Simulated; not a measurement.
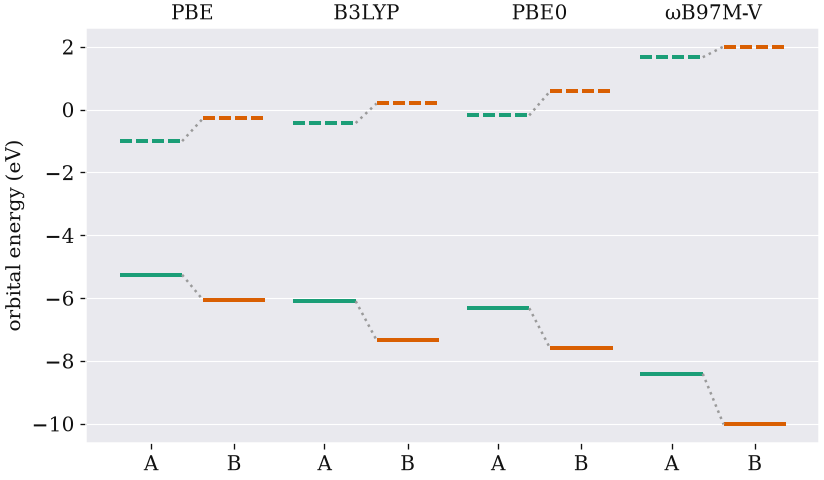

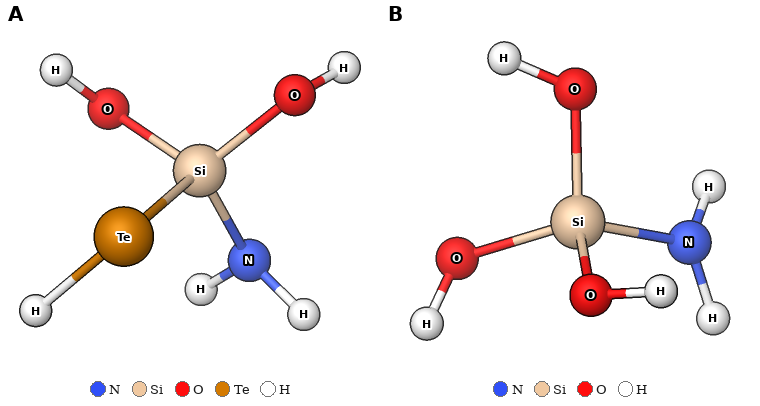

One change: A, SiNH₅TeO₂ (SMILES N[Si](O)(O)[TeH]), becomes B, SiNH₅O₃ (SMILES N[Si](O)(O)O). TeH on Si is replaced by OH. HOMO (solid) and LUMO (dashed) computed in def2-TZVPP at PBE0-D4/def2-TZVP geometries, both minima by their frequencies, gas phase. Empty levels above zero depend strongly on the basis.

What does the change do to HOMO and LUMO?

Answer. PBE: the HOMO falls by 0.80 eV, the LUMO rises by 0.72 eV, and the separation goes from 4.26 to 5.78 eV. B3LYP: the HOMO falls by 1.24 eV, the LUMO rises by 0.62 eV, and the separation goes from 5.67 to 7.53 eV. PBE0: the HOMO falls by 1.27 eV, the LUMO rises by 0.77 eV, and the separation goes from 6.14 to 8.18 eV. ωB97M-V: the HOMO falls by 1.61 eV, the LUMO rises by 0.34 eV, and the separation goes from 10.08 to 12.03 eV.

Do the functionals agree on the effect?

Answer. They agree on the direction for both levels; the HOMO shift lies between −1.61 and −0.80 eV and the LUMO shift between 0.34 and 0.77 eV, while the separations themselves differ by up to 6.3 eV between functionals.

Caveats: core potentials past krypton; spin-orbit coupling is left out, and with Te it can shift these values.
